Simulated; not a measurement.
# Band gap in an electric field: 1T-MgCl₂ six layers, AA

Runs of 1T-MgCl₂ six layers, AA, by PBE; each point is a run of its own.

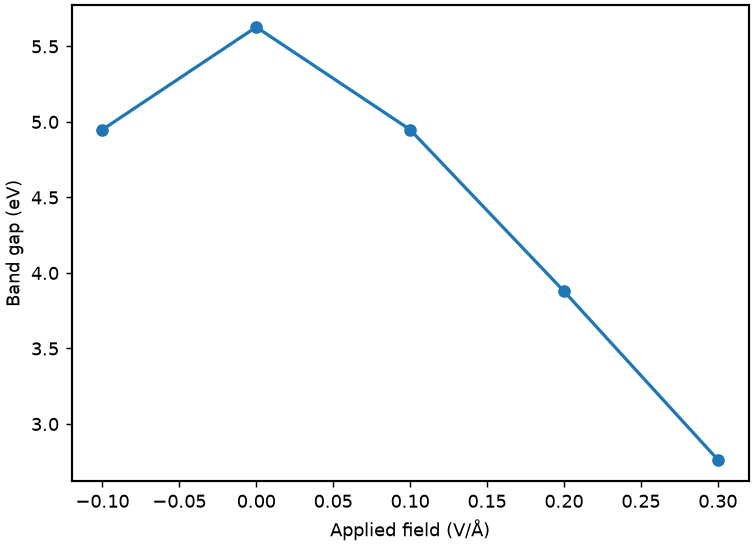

Without a field the gap is 5.63 eV; at 0.3 V/Å it is 2.76 eV.

| Applied field (V/Å) | Band gap (eV) |
| --- | --- |
| −0.1 | 4.95 |
| 0 | 5.63 |
| 0.1 | 4.95 |
| 0.2 | 3.88 |
| 0.3 | 2.76 |

Unless a measurement is named, the values are calculated.

Wall times in the study that this comes from, which may hold more runs than are used here (PBE-D3(BJ), MgCl2, 18 atoms, k-mesh 18×18×1, cutoff 420 eV), all on 4 threads of Arm Neoverse V2, shared host:

| run | runs | wall time |
| --- | --- | --- |
| SCF, bands and DOS | 1 | 1.9 min |
| SCF and bands | 4 | 2 to 2.2 min each |
